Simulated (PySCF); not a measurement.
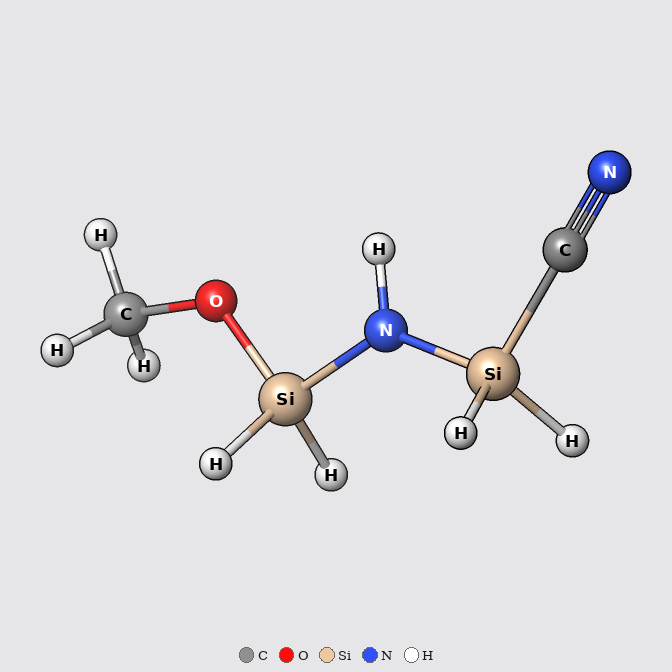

The computed structure is the end point of a PBE0-D3(BJ)/def2-SVP optimisation. No frequency run is at hand to confirm it as a minimum. Program: PySCF 2.14.0.

Compare HOMO–LUMO gap (eV), HOMO energy (eV) at these levels: B3LYP/def2-SVPD; B3LYP/def2-SVPD in acetonitrile (IEF-PCM); B3LYP/def2-SVPD in chloroform (IEF-PCM); BHandHLYP/aug-pcX-1 (pcseg-1 on H) (def2-SVPD on Si); PBE0/pcSseg-1 in acetonitrile (IEF-PCM); PBE0/pcSseg-1 in chloroform (IEF-PCM).

| level | HOMO–LUMO gap (eV) | HOMO energy (eV) |
| --- | --- | --- |
| B3LYP/def2-SVPD | 6.70 | −7.78 |
| B3LYP/def2-SVPD in acetonitrile (IEF-PCM) | 6.46 | −7.48 |
| B3LYP/def2-SVPD in chloroform (IEF-PCM) | 6.52 | −7.55 |
| BHandHLYP/aug-pcX-1 (pcseg-1 on H) (def2-SVPD on Si) | 9.26 | −9.30 |
| PBE0/pcSseg-1 in acetonitrile (IEF-PCM) | 6.99 | −7.71 |
| PBE0/pcSseg-1 in chloroform (IEF-PCM) | 7.05 | −7.77 |

Timing: 6 timed runs behind this (inputs of 15 atoms) took 14 to 28 s of wall time each (median 20 s), on one thread of Intel Xeon 6975P-C. The hosts were shared with other jobs.
